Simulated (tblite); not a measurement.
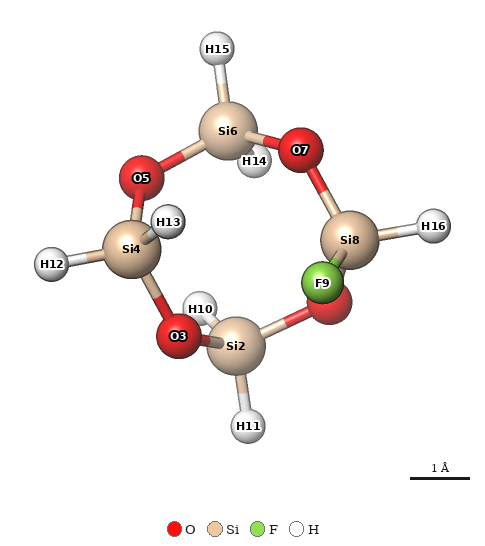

*The structure as given in the input (ball-and-stick view, seen at a tilt; atoms are numbered from 1 in the order of the input).*

Bond lengths as drawn: F–Si 1.65 Å, H–Si 1.41 to 1.45 Å and O–Si 1.73 to 1.79 Å.

# Si4H7O4F: geometry relaxation

The run: geometry relaxation of Si4H7O4F, SMILES F[SiH]1O[SiH2]O[SiH2]O[SiH2]O1. Method and program: GFN2-xTB geometry optimisation, gas phase (tblite 0.8.0).

The input
```
{"job": {"kind": "relax", "xc": "GFN2-xTB", "basis": "xTB"}, "charge": 0, "multiplicity": 1}
O      1.033705    -1.247860    -3.769647
Si     0.206365     0.211614    -3.157591
O     -0.688319    -0.182191    -1.730914
Si    -0.009707    -0.457921    -0.115181
O      1.704338    -0.042796    -0.153543
Si     2.960979    -0.924559    -0.985934
O      2.321792    -2.493834    -1.499564
Si     1.193004    -2.737524    -2.833043
F     -0.283645    -3.203910    -2.253340
H      1.176906     1.197877    -2.864430
H     -0.654066     0.697170    -4.181764
H     -0.693611     0.330927     0.847425
H     -0.140124    -1.822862     0.226227
H      3.373394    -0.188202    -2.147630
H      4.081294    -1.139390    -0.139795
H      1.711490    -3.770534    -3.706654
```

The first line tells a small driver script what to run in tblite; the rest is the geometry in Å.

Machine: 1 CPU thread, shared host.

Launch command:
```bash
OMP_NUM_THREADS=1 python <driver script> task.json out
```

Log
```
step      E/eV     max force
  0    -868.87944    3.333
  1    -869.73353    2.586
  2    -870.49595    1.583
  3    -870.63346    0.947
  4    -870.80606    0.784
  5    -870.84016    0.472
  6    -870.95898    0.679
  7    -871.01421    0.794
  8    -871.07575    0.603
  9    -871.10386    0.266
 10    -871.12080    0.326
 11    -871.13356    0.386
 12    -871.16094    0.535
 13    -871.19968    0.525
 14    -871.24696    0.516
 15    -871.28511    0.396
 16    -871.31240    0.425
 17    -871.33388    0.427
 18    -871.36177    0.404
 19    -871.39300    0.480
 20    -871.41854    0.424
 21    -871.43415    0.276
 22    -871.44436    0.262
 23    -871.45459    0.316
 24    -871.46754    0.365
 25    -871.48121    0.375
 26    -871.49350    0.254
 27    -871.49953    0.114
 28    -871.50144    0.098
 29    -871.50324    0.098
 30    -871.50482    0.103
 31    -871.50610    0.075
 32    -871.50688    0.054
 33    -871.50734    0.046
 34    -871.50776    0.046
 35    -871.50817    0.054
 36    -871.50857    0.057
 37    -871.50900    0.043
 38    -871.50944    0.058
 39    -871.51002    0.070
 40    -871.51081    0.072
 41    -871.51176    0.071
 42    -871.51266    0.066
 43    -871.51346    0.071
 44    -871.51432    0.070
 45    -871.51559    0.102
 46    -871.51749    0.120
 47    -871.51953    0.098
 48    -871.52094    0.072
 49    -871.52181    0.068
 50    -871.52264    0.069
 51    -871.52384    0.081
 52    -871.52543    0.096
 53    -871.52704    0.091
 54    -871.52818    0.110
 55    -871.52895    0.081
 56    -871.52955    0.061
 57    -871.53002    0.037
 58    -871.53042    0.042
 59    -871.53093    0.056
 60    -871.53140    0.054
 61    -871.53178    0.039
 62    -871.53201    0.035
 63    -871.53215    0.032
 64    -871.53232    0.030
 65    -871.53257    0.032
 66    -871.53289    0.029
 67    -871.53316    0.027
 68    -871.53332    0.039
 69    -871.53341    0.029
 70    -871.53354    0.021
 71    -871.53376    0.026
 72    -871.53385    0.020
 73    -871.53394    0.017
 74    -871.53401    0.017
 75    -871.53411    0.022
 76    -871.53419    0.019
 77    -871.53424    0.015
 78    -871.53427    0.012
 79    -871.53431    0.017
 80    -871.53437    0.024
 81    -871.53444    0.024
 82    -871.53451    0.015
 83    -871.53454    0.011
 84    -871.53456    0.010
 85    -871.53458    0.009
 86    -871.53460    0.012
 87    -871.53463    0.013
 88    -871.53466    0.012
 89    -871.53468    0.011
 90    -871.53471    0.014
 91    -871.53475    0.019
 92    -871.53480    0.021
 93    -871.53487    0.020
 94    -871.53492    0.013
 95    -871.53496    0.014
 96    -871.53499    0.013
 97    -871.53503    0.013
 98    -871.53507    0.013
 99    -871.53511    0.014
100    -871.53513    0.011
101    -871.53515    0.011
102    -871.53516    0.007
```

Trajectory as extended XYZ (Å, eV, eV/Å), 7 of the 27 frames kept, from step=0 to step=102
```
16
Properties=species:S:1:pos:R:3:forces:R:3 step=0 energy=-868.87944
O     1.0337   -1.2479   -3.7696   -1.1720  -0.6060   2.8150
Si    0.2064    0.2116   -3.1576   -0.2550  -3.0080   1.1340
O    -0.6883   -0.1822   -1.7309    2.4510   0.3510   0.4200
Si   -0.0097   -0.4579   -0.1152    1.5410   1.0180  -2.7750
O     1.7043   -0.0428   -0.1535   -0.6420  -2.0280  -1.1380
Si    2.9610   -0.9246   -0.9859   -2.9920  -0.7550   0.2490
O     2.3218   -2.4938   -1.4996   -1.1400   1.9440  -1.6180
Si    1.1930   -2.7375   -2.8330    0.7410   2.2890   0.7320
F    -0.2836   -3.2039   -2.2533    1.4490   0.4550  -0.4480
H     1.1769    1.1979   -2.8644    0.7930   0.4860   0.2740
H    -0.6541    0.6972   -4.1818   -0.6430  -0.1750  -0.3760
H    -0.6936    0.3309    0.8474   -0.1370   0.8040   0.2390
H    -0.1401   -1.8229    0.2262   -0.0330  -0.9510  -0.0060
H     3.3734   -0.1882   -2.1476   -0.0690   0.2490  -0.3710
H     4.0813   -1.1394   -0.1398    0.2480  -0.3800   0.6580
H     1.7115   -3.7705   -3.7067   -0.1400   0.3040   0.2130
16
Properties=species:S:1:pos:R:3:forces:R:3 step=16 energy=-871.31240
O     0.8029   -1.2961   -3.5922   -0.2880  -0.1780  -0.1070
Si    0.1650    0.1303   -3.1417   -0.0630  -0.0200  -0.0630
O    -0.4674    0.0520   -1.6594    0.0320   0.1040   0.0590
Si    0.0432   -0.3947   -0.1873   -0.1340   0.0090   0.1810
O     1.6646   -0.3317   -0.1037   -0.0850  -0.1210   0.0430
Si    2.8780   -0.9954   -0.9373    0.0400  -0.0170   0.0490
O     2.4096   -2.2928   -1.7995    0.0820  -0.1410   0.2100
Si    1.2701   -2.6549   -2.8724    0.1900   0.0870  -0.0050
F     0.0381   -3.2894   -2.0526    0.2730  -0.0150  -0.3250
H     1.2834    1.0537   -3.1346    0.0350   0.1660  -0.1200
H    -0.9910    0.3645   -3.9749   -0.0750   0.0120  -0.1300
H    -0.3840    0.6540    0.7224    0.0060  -0.0360  -0.0140
H    -0.3872   -1.7704   -0.0014   -0.0800   0.0780   0.1520
H     3.2893    0.0002   -1.9044    0.2440   0.1500  -0.0600
H     3.8034   -1.5065    0.0502    0.0530  -0.0830  -0.0040
H     1.8758   -3.4970   -3.8767   -0.2310   0.0050   0.1330
16
Properties=species:S:1:pos:R:3:forces:R:3 step=36 energy=-871.50857
O     0.5319   -1.4024   -3.5427    0.0160   0.0080   0.0130
Si    0.0311    0.1094   -3.2108    0.0020   0.0020   0.0040
O    -0.2867    0.3037   -1.6381    0.0080  -0.0140  -0.0190
Si    0.0257   -0.2789   -0.1547   -0.0010  -0.0200  -0.0090
O     1.6041   -0.6269   -0.0050   -0.0110   0.0290  -0.0090
Si    2.9271   -1.0735   -0.8176   -0.0040   0.0100  -0.0190
O     2.5766   -2.1561   -1.9808   -0.0160   0.0160   0.0160
Si    1.3868   -2.6246   -2.9511    0.0120  -0.0050  -0.0120
F     0.3873   -3.5301   -2.0865   -0.0010   0.0090  -0.0130
H     1.1156    1.0143   -3.5782   -0.0340  -0.0060   0.0180
H    -1.2391    0.2241   -3.9018   -0.0290   0.0050  -0.0140
H    -0.2077    0.8389    0.7409    0.0010   0.0340   0.0060
H    -0.7403   -1.5001    0.0429    0.0110   0.0070   0.0180
H     3.4917    0.0955   -1.4839    0.0030  -0.0230   0.0080
H     3.7455   -1.7887    0.1405    0.0250  -0.0420   0.0290
H     1.9441   -3.3785   -4.0384    0.0170  -0.0100  -0.0160
16
Properties=species:S:1:pos:R:3:forces:R:3 step=52 energy=-871.52543
O     0.5511   -1.3892   -3.5825    0.0020  -0.0120   0.0180
Si   -0.0864    0.0696   -3.2402    0.0130  -0.0370  -0.0020
O    -0.3343    0.2468   -1.6538    0.0450   0.0080  -0.0150
Si    0.0603   -0.1836   -0.1395   -0.0600   0.0430   0.0010
O     1.6280   -0.5760   -0.0025   -0.0310   0.0080  -0.0180
Si    2.9469   -1.1545   -0.7350    0.0210  -0.0020   0.0800
O     2.5763   -2.1095   -1.9923   -0.0010  -0.0750  -0.0240
Si    1.4470   -2.5977   -3.0195   -0.0470   0.0650  -0.0520
F     0.4675   -3.5966   -2.2387    0.0140   0.0300  -0.0090
H     0.8831    1.0704   -3.6717   -0.0050  -0.0160   0.0170
H    -1.3982    0.0820   -3.8683    0.0310  -0.0400   0.0290
H    -0.1097    1.0353    0.6383    0.0360  -0.0390  -0.0110
H    -0.7353   -1.3493    0.2118    0.0030  -0.0210   0.0250
H     3.6840   -0.0251   -1.2776    0.0500   0.0490  -0.0350
H     3.6195   -2.0241    0.2174   -0.0490   0.0270   0.0130
H     2.0942   -3.2726   -4.1110   -0.0220   0.0120  -0.0150
16
Properties=species:S:1:pos:R:3:forces:R:3 step=68 energy=-871.53332
O     0.5901   -1.3577   -3.6205    0.0230  -0.0210   0.0170
Si   -0.1724    0.0286   -3.2500   -0.0010  -0.0050   0.0050
O    -0.3639    0.2063   -1.6573   -0.0160   0.0280  -0.0220
Si    0.0841   -0.1009   -0.1319    0.0060  -0.0010   0.0140
O     1.6472   -0.5173   -0.0413   -0.0210   0.0090   0.0140
Si    2.9511   -1.2242   -0.6783   -0.0040  -0.0050  -0.0030
O     2.5932   -2.1059   -1.9949    0.0010  -0.0100   0.0020
Si    1.5075   -2.5584   -3.0838    0.0060   0.0030  -0.0010
F     0.5369   -3.6186   -2.3768   -0.0020   0.0000  -0.0030
H     0.6826    1.1060   -3.7296    0.0000   0.0110  -0.0080
H    -1.5080   -0.1048   -3.8062   -0.0070  -0.0030   0.0000
H    -0.0094    1.1749    0.5596    0.0100   0.0070   0.0050
H    -0.7182   -1.2114    0.3577   -0.0080  -0.0170  -0.0030
H     3.8454   -0.1695   -1.1330    0.0140   0.0120  -0.0100
H     3.4337   -2.1668    0.3177    0.0040  -0.0110  -0.0020
H     2.1941   -3.1543   -4.1970   -0.0050   0.0030  -0.0050
16
Properties=species:S:1:pos:R:3:forces:R:3 step=88 energy=-871.53466
O     0.5969   -1.3523   -3.5961    0.0070   0.0040  -0.0020
Si   -0.1960    0.0227   -3.2504   -0.0030  -0.0010   0.0030
O    -0.3563    0.2524   -1.6603    0.0070  -0.0040   0.0020
Si    0.0883   -0.0740   -0.1366    0.0030   0.0090  -0.0010
O     1.6411   -0.5270   -0.0482    0.0010  -0.0010   0.0060
Si    2.9501   -1.2455   -0.6619   -0.0080  -0.0070   0.0060
O     2.6120   -2.1133   -1.9932   -0.0080   0.0020  -0.0010
Si    1.5296   -2.5533   -3.0905    0.0000  -0.0010   0.0000
F     0.5710   -3.6404   -2.4088   -0.0030  -0.0010   0.0040
H     0.6166    1.1097   -3.7796    0.0030   0.0010  -0.0040
H    -1.5382   -0.1638   -3.7759   -0.0080   0.0000   0.0030
H     0.0283    1.2027    0.5580    0.0000  -0.0030  -0.0020
H    -0.7363   -1.1694    0.3521   -0.0020  -0.0050  -0.0050
H     3.8693   -0.1997   -1.0874    0.0040   0.0050  -0.0090
H     3.3992   -2.2063    0.3330    0.0010   0.0000   0.0050
H     2.2182   -3.1166   -4.2193    0.0050   0.0020  -0.0030
16
Properties=species:S:1:pos:R:3:forces:R:3 step=102 energy=-871.53516
O     0.6102   -1.3416   -3.5990    0.0010   0.0010   0.0020
Si   -0.2005    0.0231   -3.2538    0.0020   0.0030  -0.0030
O    -0.3299    0.2713   -1.6639   -0.0010   0.0020   0.0000
Si    0.0953   -0.0702   -0.1385   -0.0030  -0.0050   0.0020
O     1.6462   -0.5266   -0.0337    0.0010   0.0030   0.0010
Si    2.9498   -1.2509   -0.6517    0.0060   0.0030  -0.0020
O     2.5969   -2.1300   -1.9713    0.0030   0.0000  -0.0030
Si    1.5298   -2.5514   -3.0900   -0.0020  -0.0020  -0.0040
F     0.5579   -3.6407   -2.4307   -0.0020   0.0000  -0.0020
H     0.5880    1.1143   -3.8099    0.0020   0.0020  -0.0020
H    -1.5508   -0.1842   -3.7517    0.0010  -0.0040   0.0030
H     0.0297    1.2011    0.5646   -0.0030   0.0000   0.0010
H    -0.7350   -1.1714    0.3284   -0.0010   0.0040   0.0030
H     3.8679   -0.2107   -1.0958   -0.0030  -0.0010   0.0010
H     3.4060   -2.2031    0.3480   -0.0010  -0.0010   0.0000
H     2.2323   -3.1032   -4.2164    0.0000  -0.0030   0.0020
```

Summary

| quantity | value |
| --- | --- |
| outcome | converged |
| total energy | −871.5352 eV |
| wall time | 2.5 s |
| peak memory | 0.18 GiB |

Hardware used: one thread of Arm Neoverse V2. The machine was shared with other jobs.
